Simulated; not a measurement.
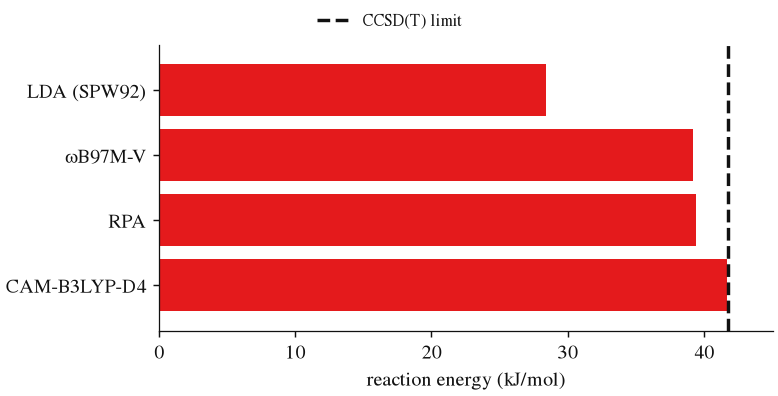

Electronic reaction energy of CH₄ClGaSe (C[Se][GaH][Cl]) + BHCl₂ (ClBCl) → CH₃BCl₂Se (C[Se]B(Cl)Cl) + GaH₂Cl ([Cl][GaH2]) (SMILES in brackets) at several levels (functionals in def2-TZVPP unless a basis is named), isolated molecules at PBE0-D4 triple-zeta geometries, minima by their frequencies, no zero-point or thermal terms. The line is frozen-core CCSD(T) at the basis limit (MP2 extrapolated from triple and quadruple zeta, plus CCSD(T) less MP2 in a smaller set). RPA holds a correlation term that converges slowly with the basis, so part of the distance to the limit is basis error.

Question: Which level comes closest to the line (CCSD(T) limit), and which misses most?

Answer: Closest CAM-B3LYP-D4 (41.7 kJ/mol), against 41.7 kJ/mol; farthest LDA (SPW92) (28.4 kJ/mol).

Question: Give the values.

Answer:
| level | kJ/mol | less CCSD(T) limit |
| --- | --- | --- |
| LDA (SPW92) | 28.4 | −13.4 |
| ωB97M-V | 39.2 | −2.5 |
| RPA | 39.4 | −2.3 |
| CAM-B3LYP-D4 | 41.7 | 0.0 |
| CCSD(T) limit | 41.7 | 0.0 |

Note: no scalar relativity up to krypton; outer-core shells are correlated without core-valence functions, which makes the correlated values less sure; one conformer of each flexible molecule.
